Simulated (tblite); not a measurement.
C3H5AlClF: polarizability calculation

- system: C3H5AlClF
- method: GFN2-xTB, R-SCC (tblite 0.8.0)

The geometry comes from this level: PBE0-D4/def2-TZVP.

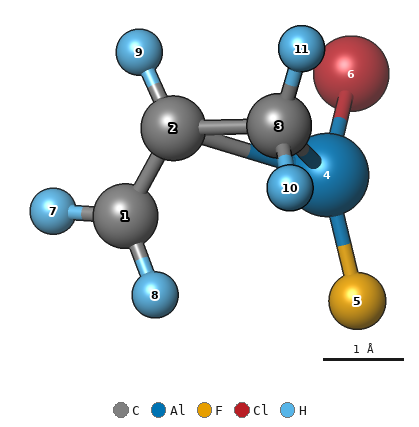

Fig. 1: The structure (ball-and-stick view, seen at a tilt; atoms are numbered from 1 in the order of the input). Sticks mark near contacts.

Input (script.py)
```python
# GFN2-xTB finite-field polarizability
import json
import numpy as np
from tblite.interface import Calculator
from tblite.library import ffi
from tblite.interface import symbols_to_numbers

symbols = list(map(str, np.loadtxt("geom.xyz", skiprows=2, usecols=0, dtype=str, ndmin=1)))
numbers = np.array(symbols_to_numbers(symbols))
positions = np.loadtxt("geom.xyz", skiprows=2, usecols=(1, 2, 3), ndmin=2) / 0.529177210903

def dipole(field):
    tb = Calculator("GFN2-xTB", numbers, positions, charge=0, uhf=0)
    tb.set("verbosity", 0)
    tb.set("accuracy", 0.01)
    tb.add("electric-field", ffi.new("double[3]", list(field)))
    return tb.singlepoint()

F = 0.001  # field step, atomic units
sp = dipole([0.0, 0.0, 0.0])
alpha = np.array([(dipole(F * v).get('dipole') - dipole(-F * v).get('dipole')) / (2 * F) for v in np.eye(3)])
print(f"E = {sp.get('energy'):.8f} Eh")
print("polarizability tensor (bohr^3)")
for row in alpha:
    print("".join(f"{v:12.4f}" for v in row))
w = np.linalg.eigvalsh((alpha + alpha.T) / 2)
print("principal values", np.round(w, 3), " isotropic %.3f" % w.mean())
out = {k: np.asarray(sp.get(k)).tolist() for k in ("energy", "gradient", "charges", "dipole", "orbital-energies", "orbital-occupations")}
out.update(symbols=symbols, positions=(positions * 0.529177210903).tolist(), alpha=alpha.tolist())
json.dump(out, open("results.json", "w"))
```

File geom.xyz
```
11

C     -0.510800    -1.367900    -0.338100
C      0.554700    -0.749200     0.202100
C      1.127900     0.536300    -0.281600
Al    -0.603800     1.236100     0.251100
F     -1.727400     1.561300    -0.909200
Cl    -1.080800     1.712200     2.229000
H     -0.952400    -2.234300     0.136400
H     -0.935400    -1.054800    -1.288800
H      0.921200    -1.117200     1.158400
H      1.234300     0.585800    -1.366000
H      2.037800     0.834700     0.227300
```

Launched with:
```bash
python script.py
```

What the program printed
```
E = -19.42149059 Eh
polarizability tensor (bohr^3)
     65.4587      1.2694     -3.9279
      1.2693     73.4898     10.4951
     -3.9278     10.4947     77.9816
principal values [61.669 68.547 86.714]  isotropic 72.310
```

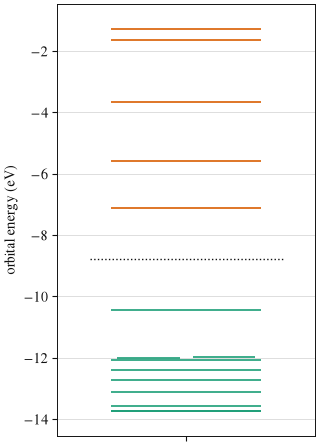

Fig. 2: Orbital energies near the frontier; the dotted line parts filled from empty levels, and levels within 0.02 eV of each other stand side by side. Highest filled −10.42 eV, lowest empty −7.13 eV, 3.29 eV apart.

Summary

- outcome: converged
- total energy: −19.421491 hartree
- basis functions: 39
- largest force: 1.916 eV/Å
- HOMO: −10.42 eV
- LUMO: −7.13 eV
- dipole moment: 2.57 D
- hardware: 1 thread of Intel Xeon @ 2.50GHz (Skylake/Cascade Lake), 189 GiB of memory available, shared host
- wall time: 0.53 s
- peak memory: 0.068 GiB
